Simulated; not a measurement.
```sh
dft run in.yaml --threads 2 --pin off --events-out ev --progress --plain --max-ram 4352MiB
```

```yaml
crystal:
  periodic: [false, false, false]
  atoms:
    - {symbol: C, position_ang: [-0.402906, 0.151288, 0.308131]}
    - {symbol: O, position_ang: [0.714038, -0.489271, 0.642757]}
    - {symbol: C, position_ang: [1.295315, -1.338278, -0.331743]}
    - {symbol: Al, position_ang: [-1.967279, 0.429776, 1.374697]}
    - {symbol: H, position_ang: [-0.627919, 0.060045, -0.770464]}
    - {symbol: H, position_ang: [0.671763, -2.227046, -0.470159]}
    - {symbol: H, position_ang: [2.277403, -1.630252, 0.037370]}
    - {symbol: H, position_ang: [1.399537, -0.811341, -1.285039]}
    - {symbol: H, position_ang: [-2.307076, 1.918138, 1.856227]}
basis:
  gaussian: {orbitals: def2-TZVPP}
hamiltonian: {xc: {name: B3LYP}, dispersion: d4}
```

What structure does this define?

It has 9 atoms: 2 carbon, 5 hydrogen, 1 aluminium and 1 oxygen (C2H5AlO). This geometry has C1 symmetry. Coordination, clear cases only: 1 O bent; 1 C tetrahedral; 1 Al bent.

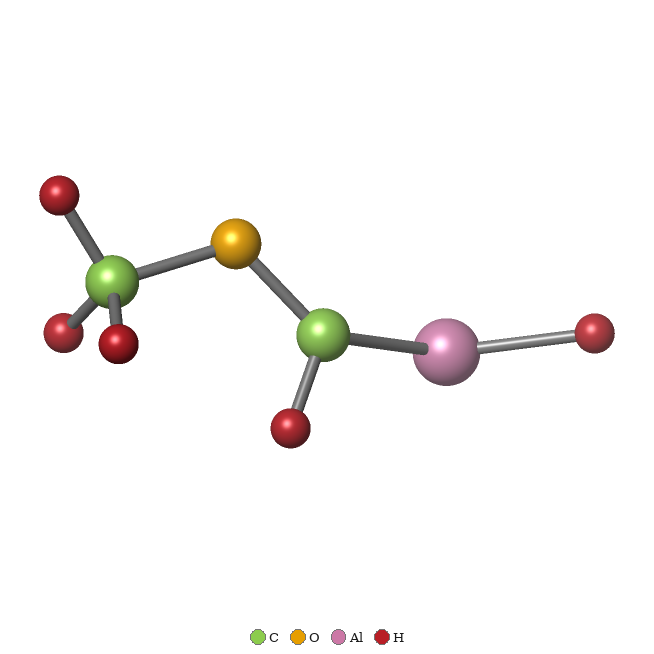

The B3LYP-D4/def2-TZVPP run behind this (9 atoms in its input) needed 2.6 s (wall time) on 2 threads of Arm Neoverse V2. The host was shared, and the program was a development build.
